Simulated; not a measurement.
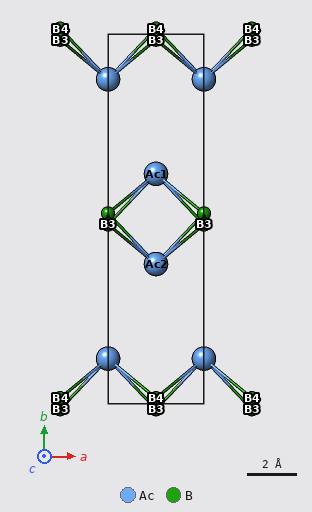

Starting structure of crystalline AcB (built on the CrB type). The picture is a ball-and-stick view of the conventional cell (2 times the calculation's cell), seen along the c axis. Lengths and directions refer to the drawn axes.

Method: DFT PBE, scalar-relativistic, plane waves, PAW.

Input
```yaml
crystal:
  lattice:
    - [1.9686927762, -7.5869896982, 0.0]
    - [1.9686927762, 7.5869896982, 0.0]
    - [0.0, 0.0, 3.3274764563]
  atoms:
    - { symbol: Ac, position: [0.8779564189, 0.1220435811, 0.25] }
    - { symbol: Ac, position: [0.1220435811, 0.8779564189, 0.75] }
    - { symbol: B, position: [0.5148789282, 0.4851210718, 0.25] }
    - { symbol: B, position: [0.4851210718, 0.5148789282, 0.75] }
basis:
  ecutwfc: 600
  ecutrho_ratio: 5
kpoints:
  mp_grid: { grid: [10, 10, 10] }
hamiltonian:
  xc: pbe
scf:
  occupations: { method: gaussian, width: 0.05 }
output:
  forces: true
  stress: true
  eigenvalues: true
relax:
  f_tol: 0.01
  max_steps: 40
  cell: { stress_tol: 0.1, fix: [volume] }
```

> Predict the outcome.

The largest moves relative to the cell, 0.011 Å, are those of B3 and B4. B4 goes along +b. Largest moves by element: B 0.011 Å, Ac 0.001 Å. The drawn cell changes at constant volume: a 3.937 → 3.903 Å (−0.9 %), b 15.174 → 15.205 Å (+0.2 %), c 3.327 → 3.350 Å (+0.7 %). Some distances before and after: Ac1–Ac1 3.327 → 3.350 Å, B3–B4 1.724 → 1.741 Å, Ac1–B4 3.048 → 3.039 Å. The space group stays Cmcm (No. 63). The energy falls by 1.5 meV per atom in 3 accepted moves (5 points after the start). Largest force component: 0.096 eV/Å at the start, 0.007 eV/Å at the end. Pressure: 0.43 GPa at the start and 0.03 GPa at the end. The line search rejected the trial step at point 1 of the run. At 1 point the geometry stayed and the basis and grid were re-selected for the new cell (energy shift of less than 0.05 meV per atom at most each time). The run took roughly 13 core-minutes on a shared host.

Final geometry:

```xyz
4
Lattice="1.9517 -7.6027 0.0000 1.9517 7.6027 0.0000 0.0000 0.0000 3.3495" Properties=species:S:1:pos:R:3 pbc="T T T"
Ac    1.9517   -5.7465    0.8374
Ac    1.9517    5.7465    2.5121
B     1.9517   -0.2370    0.8374
B     1.9517    0.2370    2.5121
```

After the run, drawn alike:

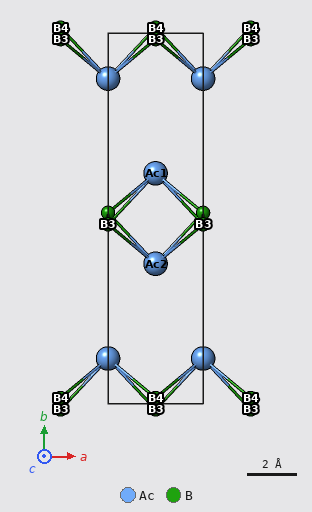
